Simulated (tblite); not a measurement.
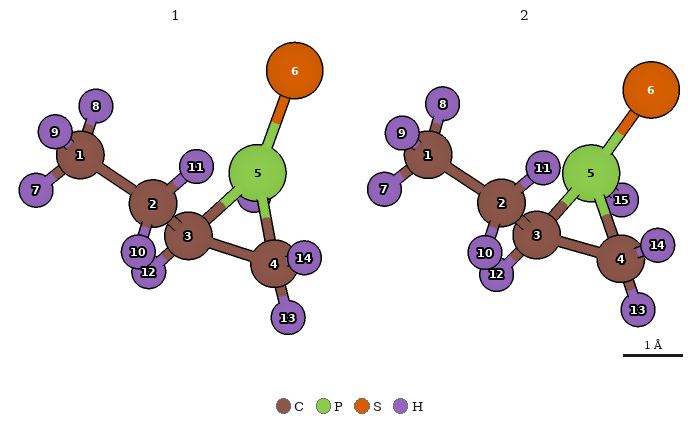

Two geometries of C$_{4}$H$_{9}$PS, drawn at one scale. One is the start of a relaxation, the other its converged end. A ball-and-stick model, seen at a tilt.

Level of theory: GFN2-xTB geometry optimisation, gas phase (tblite). 

Question: Which of the two is the end point?

Answer: Structure 1 is the relaxed one. Over 45 geometry steps the energy falls by 66.3 kJ/mol. S6 moves most after the best rigid fit: 0.37 Å. Largest moves by element: S 0.37 Å, H 0.33 Å, P 0.33 Å, C 0.10 Å. Near-neighbour distances that change, for instance: C4–P5 1.905 → 1.822 Å, C3–C4 1.491 → 1.543 Å, C3–P5 1.795 → 1.828 Å, C4–H13 1.097 → 1.081 Å. Among the angles between lasting bonds that change: C4–P5–S6 99.5° → 125.1°, C3–P5–H15 123.0° → 106.3°, C3–P5–S6 115.6° → 127.2°.

The GFN2-xTB geometry optimisation behind this (15 atoms in its input) needed 0.42 s (wall time) on one thread of Arm Neoverse N1, with a peak memory of 0.18 GiB. The host was shared with other jobs, which can slow a run.
